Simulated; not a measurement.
# The AlN/GaN superlattice: where the band edges lie

A superlattice of AlN and GaN along [001], 8 atomic planes of each, on a common in-plane lattice constant of 4.507 Å (cubic cell); both have the zinc-blende structure. The atoms are relaxed. Colours compare each state's weight in a slice in the middle of either layer; small dots are states that lie mostly near the interfaces. Taken from an LDA calculation by the program (a plane-wave cutoff of 420 eV and 8 × 8 × 2 k-points). Zero is the highest filled state on the path.

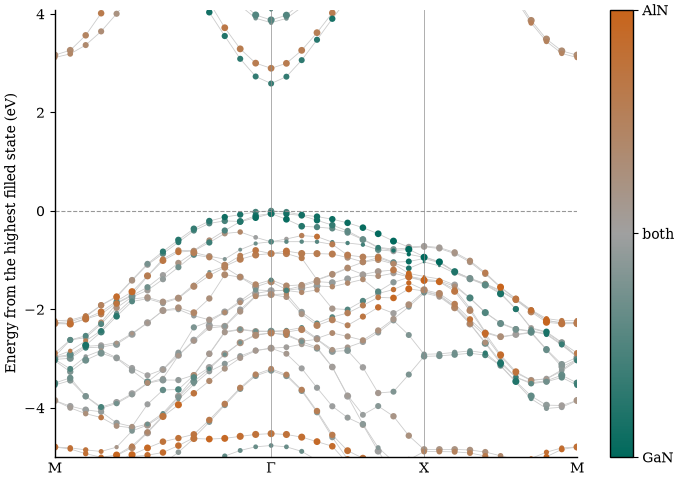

The highest filled state on the path, at Γ, and the lowest empty one, at Γ, both lie mostly on GaN. The gap between them is 2.59 eV, which LDA as a rule makes too small. Both edges belong to GaN, so electrons and holes would gather there: a type-I line-up. The functional's gap error differs between the two materials, which can move close edges past each other. AlN is stretched in the plane: its atomic planes lie 8 % closer together than in a cubic crystal of that constant. GaN is stretched in the plane: its atomic planes lie 2 % closer together than in a cubic crystal of that constant. Strain and the thinness of the layers move the edges, and states at Γ can stem from other points of the layers' own zones, since the long cell folds them together. Spin–orbit coupling is left out.

The run (SCF, states at listed k-points and DOS, LDA, AlGaN2, 16 atoms, k-mesh 8×8×2, cutoff 420 eV, dense mesh 12×12×4) took 65 s on 4 threads of Intel Xeon at 2.50GHz (Skylake/Cascade Lake), shared host.
